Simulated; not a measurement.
**GeH4O: molecular dynamics (part 1 of 3)**

- system: GeH4O
- method: RKS B3LYP-D4/def2-SVP

It belongs to a series of runs on one base structure; here: dynamics from the highest image of the converged band. Figures and captions count atoms from 1; the log counts them from 0 in places.

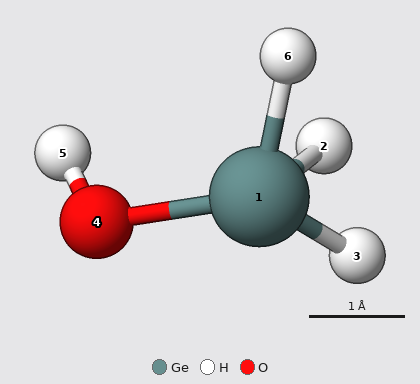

*The structure as given in the input (ball-and-stick view, seen at a tilt; atoms are numbered from 1 in the order of the input). Sticks mark near contacts.*

Bond lengths as drawn: Ge–H 1.55 to 1.78 Å, Ge–O 1.80 Å and H–O 0.97 Å.

Key numbers

- outcome: finished
- mean temperature over the second half: 2188 K
- trajectory: 200 steps, 100 fs
- ensemble: nve
- temperature in the input: 100.0 K
- time step: 0.5 fs
- potential energy (last step): −58621.8876 eV
- mean-field energy (last step): −58621.8081 eV
- largest force (length of the vector) (last step): 1.561 eV/Å
- hardware: 1 thread of Arm Neoverse V1, 24 GiB of memory available, shared host
- wall time: 5.3 min
- peak memory: 0.12 GiB

Remarks

So short a trajectory is not equilibrated.

Input file
```yaml
crystal:
  periodic: [false, false, false]
  atoms:
    - { symbol: Ge, position_ang: [0.298514, -0.084086, -0.525134] }
    - { symbol: H, position_ang: [0.409043, -0.047397, 1.254092] }
    - { symbol: H, position_ang: [1.463599, 0.192292, 0.478029] }
    - { symbol: O, position_ang: [-0.764407, 1.337519, -0.804428] }
    - { symbol: H, position_ang: [-1.5273, 1.356756, -0.211704] }
    - { symbol: H, position_ang: [-0.498748, -1.361983, -0.173155] }
basis:
  gaussian: { orbitals: def2-SVP }
hamiltonian:
  xc: b3lyp
  dispersion: d4
md:
  timestep: 0.5
  n_steps: 200
  ensemble: nve
  temperature: 100.0
  initial_velocities: maxwell_boltzmann
  seed: 4490
```

Launch command:
```bash
dft run input.yaml --threads 1 --pin off --max-ram 2048MiB --backend cpu --events-out ev --progress --plain --runs-dir out
```

Output
```
Engine: dft, aarch64-unknown-linux-gnu
Functional definition: B3LYP
  parameter a0 = 0.2
  parameter ax = 0.72
  parameter ac = 0.81
  exchange = (1 - a0 - ax)*slater_x + ax*b88_x + a0*exact_x
  correlation = (1 - ac)*vwn_rpa_c + ac*lyp_c
702 factors; integrals over basis functions are off by at most 6.1e-4 eV
mean field evaluation 1: about -58616.0945 eV, gradient 5.2e1 eV
mean field evaluation 2: about -58595.8865 eV, gradient 1.1e2 eV
mean field evaluation 4: about -58620.5274 eV, gradient 5.8e0 eV
mean field evaluation 8: about -58620.6438 eV, gradient 3.8e-2 eV
mean field -58620.64377814 eV, -2154.2689243472 hartree, gradient 1.6e-5 eV, S^2 0.000000; 0 other end points of the search recorded, 0 dependent functions left out
the calculation of the forces begins
reference -58620.64398356 eV, -2154.2689318961 hartree; 22, 22 occupied and 44, 44 virtual orbitals, 702 factors
md step     0: t =     0.00 fs  T =   100.0 K  F+E_penalty+E_count = -58620.75782570 eV  E_kin = 0.051704 eV  conserved = -58620.70612170 eV  (25 SCF iters)
these checks for a lower state are left out or cut short: starts, cluster_reference, orbital_swaps, neighbouring_geometries, increment
702 factors; integrals over basis functions are off by at most 6.2e-4 eV
mean field evaluation 16: about -58620.6363 eV, gradient 5.6e-1 eV
mean field -58620.64238703 eV, -2154.2688732247 hartree, gradient 3.8e-5 eV, S^2 0.000000; 0 other end points of the search recorded, 0 dependent functions left out
the calculation of the forces begins
reference -58620.64259263 eV, -2154.2688807806 hartree; 22, 22 occupied and 44, 44 virtual orbitals, 702 factors
md step     1: t =     0.50 fs  T =    96.9 K  F+E_penalty+E_count = -58620.75619637 eV  E_kin = 0.050106 eV  conserved = -58620.70609005 eV  (26 SCF iters)
[... from here on the SCF iterations and repeated set-up lines of each step are left out, up to the last step ...]
md step     2: t =     1.00 fs  T =    88.6 K  F+E_penalty+E_count = -58620.75180159 eV  E_kin = 0.045791 eV  conserved = -58620.70601035 eV  (26 SCF iters)
md step     3: t =     1.50 fs  T =    77.3 K  F+E_penalty+E_count = -58620.74589190 eV  E_kin = 0.039978 eV  conserved = -58620.70591430 eV  (27 SCF iters)
md step     4: t =     2.00 fs  T =    66.0 K  F+E_penalty+E_count = -58620.73998197 eV  E_kin = 0.034148 eV  conserved = -58620.70583433 eV  (23 SCF iters)
md step     5: t =     2.50 fs  T =    57.1 K  F+E_penalty+E_count = -58620.73533680 eV  E_kin = 0.029544 eV  conserved = -58620.70579314 eV  (22 SCF iters)
md step     6: t =     3.00 fs  T =    51.9 K  F+E_penalty+E_count = -58620.73261218 eV  E_kin = 0.026814 eV  conserved = -58620.70579772 eV  (23 SCF iters)
md step     7: t =     3.50 fs  T =    50.1 K  F+E_penalty+E_count = -58620.73174552 eV  E_kin = 0.025908 eV  conserved = -58620.70583802 eV  (23 SCF iters)
md step     8: t =     4.00 fs  T =    50.7 K  F+E_penalty+E_count = -58620.73212044 eV  E_kin = 0.026231 eV  conserved = -58620.70588968 eV  (22 SCF iters)
md step     9: t =     4.50 fs  T =    52.3 K  F+E_penalty+E_count = -58620.73295115 eV  E_kin = 0.027028 eV  conserved = -58620.70592355 eV  (25 SCF iters)
md step    10: t =     5.00 fs  T =    53.8 K  F+E_penalty+E_count = -58620.73373357 eV  E_kin = 0.027813 eV  conserved = -58620.70592011 eV  (26 SCF iters)
md step    11: t =     5.50 fs  T =    55.4 K  F+E_penalty+E_count = -58620.73453548 eV  E_kin = 0.028652 eV  conserved = -58620.70588322 eV  (27 SCF iters)
md step    12: t =     6.00 fs  T =    58.2 K  F+E_penalty+E_count = -58620.73592370 eV  E_kin = 0.030082 eV  conserved = -58620.70584170 eV  (24 SCF iters)
md step    13: t =     6.50 fs  T =    63.2 K  F+E_penalty+E_count = -58620.73851860 eV  E_kin = 0.032687 eV  conserved = -58620.70583199 eV  (25 SCF iters)
md step    14: t =     7.00 fs  T =    70.7 K  F+E_penalty+E_count = -58620.74244496 eV  E_kin = 0.036574 eV  conserved = -58620.70587071 eV  (27 SCF iters)
md step    15: t =     7.50 fs  T =    79.6 K  F+E_penalty+E_count = -58620.74708495 eV  E_kin = 0.041145 eV  conserved = -58620.70593993 eV  (27 SCF iters)
md step    16: t =     8.00 fs  T =    87.7 K  F+E_penalty+E_count = -58620.75135421 eV  E_kin = 0.045357 eV  conserved = -58620.70599719 eV  (26 SCF iters)
md step    17: t =     8.50 fs  T =    93.5 K  F+E_penalty+E_count = -58620.75434581 eV  E_kin = 0.048342 eV  conserved = -58620.70600351 eV  (26 SCF iters)
md step    18: t =     9.00 fs  T =    96.7 K  F+E_penalty+E_count = -58620.75593349 eV  E_kin = 0.049989 eV  conserved = -58620.70594476 eV  (25 SCF iters)
md step    19: t =     9.50 fs  T =    99.0 K  F+E_penalty+E_count = -58620.75700256 eV  E_kin = 0.051167 eV  conserved = -58620.70583510 eV  (25 SCF iters)
md step    20: t =    10.00 fs  T =   103.6 K  F+E_penalty+E_count = -58620.75924635 eV  E_kin = 0.053540 eV  conserved = -58620.70570600 eV  (26 SCF iters)
md step    21: t =    10.50 fs  T =   114.3 K  F+E_penalty+E_count = -58620.76469298 eV  E_kin = 0.059106 eV  conserved = -58620.70558703 eV  (26 SCF iters)
md step    22: t =    11.00 fs  T =   134.8 K  F+E_penalty+E_count = -58620.77521706 eV  E_kin = 0.069717 eV  conserved = -58620.70549962 eV  (26 SCF iters)
md step    23: t =    11.50 fs  T =   167.8 K  F+E_penalty+E_count = -58620.79220973 eV  E_kin = 0.086762 eV  conserved = -58620.70544782 eV  (26 SCF iters)
md step    24: t =    12.00 fs  T =   214.9 K  F+E_penalty+E_count = -58620.81651840 eV  E_kin = 0.111100 eV  conserved = -58620.70541832 eV  (26 SCF iters)
md step    25: t =    12.50 fs  T =   277.1 K  F+E_penalty+E_count = -58620.84865953 eV  E_kin = 0.143272 eV  conserved = -58620.70538736 eV  (25 SCF iters)
md step    26: t =    13.00 fs  T =   355.6 K  F+E_penalty+E_count = -58620.88920891 eV  E_kin = 0.183877 eV  conserved = -58620.70533178 eV  (24 SCF iters, 3 dispersion substeps)
md step    27: t =    13.50 fs  T =   452.4 K  F+E_penalty+E_count = -58620.93914588 eV  E_kin = 0.233891 eV  conserved = -58620.70525450 eV  (25 SCF iters, 3 dispersion substeps)
md step    28: t =    14.00 fs  T =   569.7 K  F+E_penalty+E_count = -58620.99975802 eV  E_kin = 0.294544 eV  conserved = -58620.70521395 eV  (25 SCF iters, 3 dispersion substeps)
md step    29: t =    14.50 fs  T =   708.4 K  F+E_penalty+E_count = -58621.07162010 eV  E_kin = 0.366273 eV  conserved = -58620.70534677 eV  (23 SCF iters, 3 dispersion substeps)
md step    30: t =    15.00 fs  T =   864.6 K  F+E_penalty+E_count = -58621.15284346 eV  E_kin = 0.447026 eV  conserved = -58620.70581727 eV  (24 SCF iters, 3 dispersion substeps)
md step    31: t =    15.50 fs  T =  1028.5 K  F+E_penalty+E_count = -58621.23859087 eV  E_kin = 0.531765 eV  conserved = -58620.70682617 eV  (24 SCF iters, 3 dispersion substeps)
md step    32: t =    16.00 fs  T =  1177.6 K  F+E_penalty+E_count = -58621.31741179 eV  E_kin = 0.608881 eV  conserved = -58620.70853062 eV  (24 SCF iters, 3 dispersion substeps)
md step    33: t =    16.50 fs  T =  1271.5 K  F+E_penalty+E_count = -58621.36768625 eV  E_kin = 0.657402 eV  conserved = -58620.71028440 eV  (24 SCF iters, 3 dispersion substeps)
md step    34: t =    17.00 fs  T =  1277.7 K  F+E_penalty+E_count = -58621.37096946 eV  E_kin = 0.660620 eV  conserved = -58620.71034926 eV  (24 SCF iters, 3 dispersion substeps)
md step    35: t =    17.50 fs  T =  1218.8 K  F+E_penalty+E_count = -58621.33718648 eV  E_kin = 0.630192 eV  conserved = -58620.70699455 eV  (24 SCF iters, 3 dispersion substeps)
md step    36: t =    18.00 fs  T =  1200.8 K  F+E_penalty+E_count = -58621.32338424 eV  E_kin = 0.620837 eV  conserved = -58620.70254735 eV  (24 SCF iters, 3 dispersion substeps)
md step    37: t =    18.50 fs  T =  1338.0 K  F+E_penalty+E_count = -58621.39477620 eV  E_kin = 0.691812 eV  conserved = -58620.70296438 eV  (24 SCF iters, 3 dispersion substeps)
md step    38: t =    19.00 fs  T =  1619.0 K  F+E_penalty+E_count = -58621.54515922 eV  E_kin = 0.837098 eV  conserved = -58620.70806154 eV  (25 SCF iters, 3 dispersion substeps)
md step    39: t =    19.50 fs  T =  1910.0 K  F+E_penalty+E_count = -58621.69933096 eV  E_kin = 0.987549 eV  conserved = -58620.71178174 eV  (25 SCF iters, 3 dispersion substeps)
md step    40: t =    20.00 fs  T =  2094.3 K  F+E_penalty+E_count = -58621.79466705 eV  E_kin = 1.082822 eV  conserved = -58620.71184461 eV  (25 SCF iters, 3 dispersion substeps)
md step    41: t =    20.50 fs  T =  2151.6 K  F+E_penalty+E_count = -58621.82242504 eV  E_kin = 1.112481 eV  conserved = -58620.70994445 eV  (24 SCF iters, 3 dispersion substeps)
md step    42: t =    21.00 fs  T =  2129.6 K  F+E_penalty+E_count = -58621.80942546 eV  E_kin = 1.101110 eV  conserved = -58620.70831535 eV  (25 SCF iters, 3 dispersion substeps)
md step    43: t =    21.50 fs  T =  2065.5 K  F+E_penalty+E_count = -58621.77449769 eV  E_kin = 1.067936 eV  conserved = -58620.70656195 eV  (25 SCF iters, 3 dispersion substeps)
md step    44: t =    22.00 fs  T =  2009.3 K  F+E_penalty+E_count = -58621.74448161 eV  E_kin = 1.038908 eV  conserved = -58620.70557381 eV  (25 SCF iters, 3 dispersion substeps)
md step    45: t =    22.50 fs  T =  1989.8 K  F+E_penalty+E_count = -58621.73356201 eV  E_kin = 1.028784 eV  conserved = -58620.70477767 eV  (24 SCF iters, 3 dispersion substeps)
md step    46: t =    23.00 fs  T =  2029.4 K  F+E_penalty+E_count = -58621.75372924 eV  E_kin = 1.049288 eV  conserved = -58620.70444140 eV  (24 SCF iters, 3 dispersion substeps)
md step    47: t =    23.50 fs  T =  2139.6 K  F+E_penalty+E_count = -58621.81106175 eV  E_kin = 1.106234 eV  conserved = -58620.70482774 eV  (24 SCF iters, 3 dispersion substeps)
md step    48: t =    24.00 fs  T =  2302.6 K  F+E_penalty+E_count = -58621.89695648 eV  E_kin = 1.190552 eV  conserved = -58620.70640450 eV  (24 SCF iters, 3 dispersion substeps)
md step    49: t =    24.50 fs  T =  2465.6 K  F+E_penalty+E_count = -58621.98306316 eV  E_kin = 1.274813 eV  conserved = -58620.70825018 eV  (24 SCF iters, 3 dispersion substeps)
md step    50: t =    25.00 fs  T =  2597.5 K  F+E_penalty+E_count = -58622.05458890 eV  E_kin = 1.343034 eV  conserved = -58620.71155452 eV  (24 SCF iters, 3 dispersion substeps)
md step    51: t =    25.50 fs  T =  2615.1 K  F+E_penalty+E_count = -58622.06632245 eV  E_kin = 1.352114 eV  conserved = -58620.71420860 eV  (24 SCF iters, 3 dispersion substeps)
md step    52: t =    26.00 fs  T =  2462.8 K  F+E_penalty+E_count = -58621.98537711 eV  E_kin = 1.273389 eV  conserved = -58620.71198796 eV  (24 SCF iters, 3 dispersion substeps)
md step    53: t =    26.50 fs  T =  2234.3 K  F+E_penalty+E_count = -58621.85903149 eV  E_kin = 1.155209 eV  conserved = -58620.70382286 eV  (24 SCF iters, 3 dispersion substeps)
md step    54: t =    27.00 fs  T =  2148.3 K  F+E_penalty+E_count = -58621.81046378 eV  E_kin = 1.110776 eV  conserved = -58620.69968784 eV  (24 SCF iters, 3 dispersion substeps)
md step    55: t =    27.50 fs  T =  2302.8 K  F+E_penalty+E_count = -58621.89699762 eV  E_kin = 1.190643 eV  conserved = -58620.70635433 eV  (24 SCF iters, 3 dispersion substeps)
md step    56: t =    28.00 fs  T =  2536.4 K  F+E_penalty+E_count = -58622.02478725 eV  E_kin = 1.311400 eV  conserved = -58620.71338720 eV  (24 SCF iters, 3 dispersion substeps)
md step    57: t =    28.50 fs  T =  2647.8 K  F+E_penalty+E_count = -58622.08289989 eV  E_kin = 1.369010 eV  conserved = -58620.71388956 eV  (24 SCF iters, 3 dispersion substeps)
md step    58: t =    29.00 fs  T =  2590.9 K  F+E_penalty+E_count = -58622.05034023 eV  E_kin = 1.339602 eV  conserved = -58620.71073824 eV  (24 SCF iters, 3 dispersion substeps)
md step    59: t =    29.50 fs  T =  2444.2 K  F+E_penalty+E_count = -58621.97173957 eV  E_kin = 1.263745 eV  conserved = -58620.70799414 eV  (24 SCF iters, 3 dispersion substeps)
md step    60: t =    30.00 fs  T =  2274.1 K  F+E_penalty+E_count = -58621.88156989 eV  E_kin = 1.175806 eV  conserved = -58620.70576353 eV  (24 SCF iters, 3 dispersion substeps)
md step    61: t =    30.50 fs  T =  2128.1 K  F+E_penalty+E_count = -58621.80459304 eV  E_kin = 1.100315 eV  conserved = -58620.70427789 eV  (24 SCF iters, 3 dispersion substeps)
md step    62: t =    31.00 fs  T =  2062.8 K  F+E_penalty+E_count = -58621.77035419 eV  E_kin = 1.066541 eV  conserved = -58620.70381356 eV  (24 SCF iters, 3 dispersion substeps)
md step    63: t =    31.50 fs  T =  2095.1 K  F+E_penalty+E_count = -58621.78747448 eV  E_kin = 1.083272 eV  conserved = -58620.70420215 eV  (24 SCF iters, 3 dispersion substeps)
md step    64: t =    32.00 fs  T =  2208.9 K  F+E_penalty+E_count = -58621.84785789 eV  E_kin = 1.142103 eV  conserved = -58620.70575455 eV  (24 SCF iters, 3 dispersion substeps)
md step    65: t =    32.50 fs  T =  2348.1 K  F+E_penalty+E_count = -58621.92205590 eV  E_kin = 1.214046 eV  conserved = -58620.70801020 eV  (24 SCF iters, 3 dispersion substeps)
md step    66: t =    33.00 fs  T =  2467.8 K  F+E_penalty+E_count = -58621.98725635 eV  E_kin = 1.275930 eV  conserved = -58620.71132620 eV  (24 SCF iters, 3 dispersion substeps)
md step    67: t =    33.50 fs  T =  2481.2 K  F+E_penalty+E_count = -58621.99732486 eV  E_kin = 1.282896 eV  conserved = -58620.71442857 eV  (24 SCF iters, 3 dispersion substeps)
md step    68: t =    34.00 fs  T =  2318.0 K  F+E_penalty+E_count = -58621.91129031 eV  E_kin = 1.198476 eV  conserved = -58620.71281405 eV  (24 SCF iters, 3 dispersion substeps)
md step    69: t =    34.50 fs  T =  2056.6 K  F+E_penalty+E_count = -58621.76775600 eV  E_kin = 1.063336 eV  conserved = -58620.70442007 eV  (24 SCF iters, 3 dispersion substeps)
md step    70: t =    35.00 fs  T =  1924.8 K  F+E_penalty+E_count = -58621.69425560 eV  E_kin = 0.995208 eV  conserved = -58620.69904779 eV  (24 SCF iters, 3 dispersion substeps)
md step    71: t =    35.50 fs  T =  2049.4 K  F+E_penalty+E_count = -58621.76514102 eV  E_kin = 1.059625 eV  conserved = -58620.70551643 eV  (24 SCF iters, 3 dispersion substeps)
md step    72: t =    36.00 fs  T =  2276.8 K  F+E_penalty+E_count = -58621.89052971 eV  E_kin = 1.177198 eV  conserved = -58620.71333219 eV  (24 SCF iters, 3 dispersion substeps)
md step    73: t =    36.50 fs  T =  2389.1 K  F+E_penalty+E_count = -58621.94940888 eV  E_kin = 1.235245 eV  conserved = -58620.71416399 eV  (24 SCF iters, 3 dispersion substeps)
md step    74: t =    37.00 fs  T =  2328.8 K  F+E_penalty+E_count = -58621.91493253 eV  E_kin = 1.204059 eV  conserved = -58620.71087347 eV  (24 SCF iters, 3 dispersion substeps)
md step    75: t =    37.50 fs  T =  2173.4 K  F+E_penalty+E_count = -58621.83144424 eV  E_kin = 1.123729 eV  conserved = -58620.70771568 eV  (24 SCF iters, 3 dispersion substeps)
md step    76: t =    38.00 fs  T =  2004.3 K  F+E_penalty+E_count = -58621.74171336 eV  E_kin = 1.036321 eV  conserved = -58620.70539224 eV  (24 SCF iters, 3 dispersion substeps)
md step    77: t =    38.50 fs  T =  1875.8 K  F+E_penalty+E_count = -58621.67389038 eV  E_kin = 0.969854 eV  conserved = -58620.70403641 eV  (25 SCF iters, 3 dispersion substeps)
md step    78: t =    39.00 fs  T =  1838.1 K  F+E_penalty+E_count = -58621.65411081 eV  E_kin = 0.950372 eV  conserved = -58620.70373912 eV  (24 SCF iters, 3 dispersion substeps)
md step    79: t =    39.50 fs  T =  1902.9 K  F+E_penalty+E_count = -58621.68817002 eV  E_kin = 0.983850 eV  conserved = -58620.70431959 eV  (24 SCF iters, 3 dispersion substeps)
md step    80: t =    40.00 fs  T =  2048.6 K  F+E_penalty+E_count = -58621.76521310 eV  E_kin = 1.059231 eV  conserved = -58620.70598237 eV  (24 SCF iters, 3 dispersion substeps)
md step    81: t =    40.50 fs  T =  2219.9 K  F+E_penalty+E_count = -58621.85618725 eV  E_kin = 1.147793 eV  conserved = -58620.70839408 eV  (26 SCF iters, 3 dispersion substeps)
md step    82: t =    41.00 fs  T =  2360.1 K  F+E_penalty+E_count = -58621.93220439 eV  E_kin = 1.220282 eV  conserved = -58620.71192222 eV  (24 SCF iters, 3 dispersion substeps)
md step    83: t =    41.50 fs  T =  2375.4 K  F+E_penalty+E_count = -58621.94281115 eV  E_kin = 1.228160 eV  conserved = -58620.71465111 eV  (24 SCF iters, 3 dispersion substeps)
md step    84: t =    42.00 fs  T =  2212.2 K  F+E_penalty+E_count = -58621.85582445 eV  E_kin = 1.143771 eV  conserved = -58620.71205331 eV  (24 SCF iters, 3 dispersion substeps)
md step    85: t =    42.50 fs  T =  1974.8 K  F+E_penalty+E_count = -58621.72419176 eV  E_kin = 1.021045 eV  conserved = -58620.70314680 eV  (24 SCF iters, 3 dispersion substeps)
md step    86: t =    43.00 fs  T =  1897.5 K  F+E_penalty+E_count = -58621.68034071 eV  E_kin = 0.981092 eV  conserved = -58620.69924900 eV  (24 SCF iters, 3 dispersion substeps)
```
